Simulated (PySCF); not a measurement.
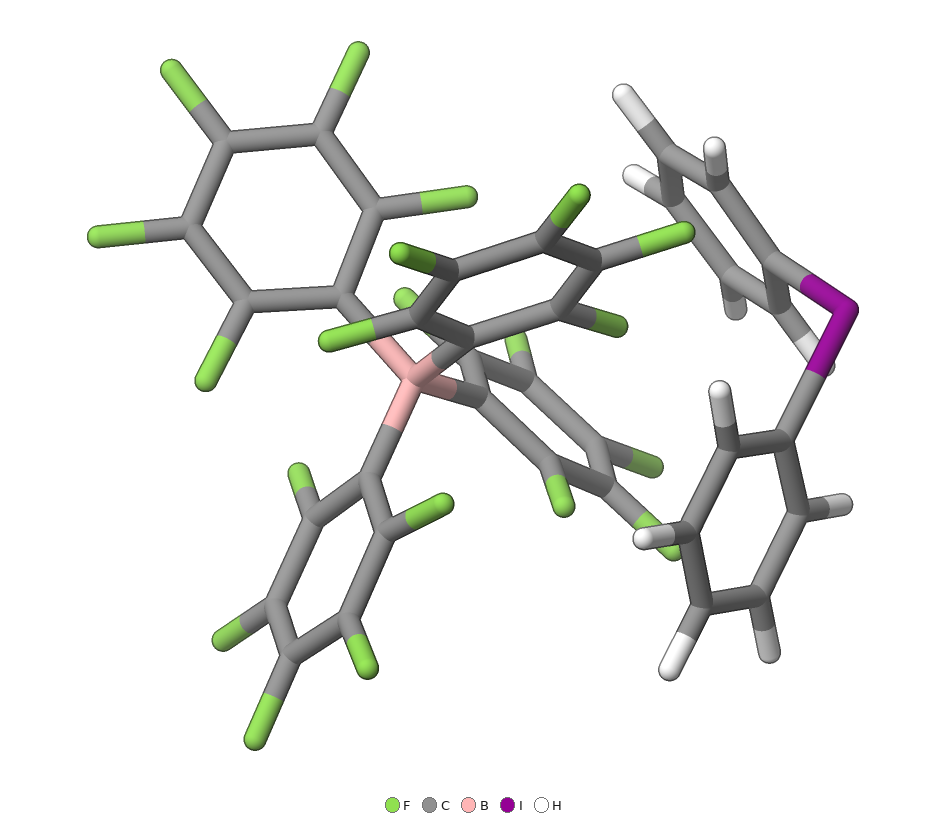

The geometry was computed by an optimisation with GFN2-xTB. No frequency run is at hand to confirm it as a minimum. Method: KT3/pcSseg-1 (def2-SVP on I), gas phase, core potentials on I (PySCF 2.14.0).

Predict the main results.

The species is C₃₆H₁₀BF₂₀I.
- dipole moment: 18.53 D
- HOMO energy (Kohn–Sham orbital): −5.38 eV
- LUMO energy (Kohn–Sham orbital): −4.27 eV
- HOMO–LUMO gap: 1.11 eV

The geometry is semi-empirical. Around B, I such bond lengths and angles can be off by a tenth of an ångström or more and by several degrees, and values that hang on the shape move with them.

The KT3/pcSseg-1 I:def2-SVP NMR shielding run behind this (68 atoms in its input) took 1.7 min of wall time on 8 threads of Arm Neoverse V1, with a peak memory of 4.8 GiB. The host was shared with other jobs, which can slow a run.
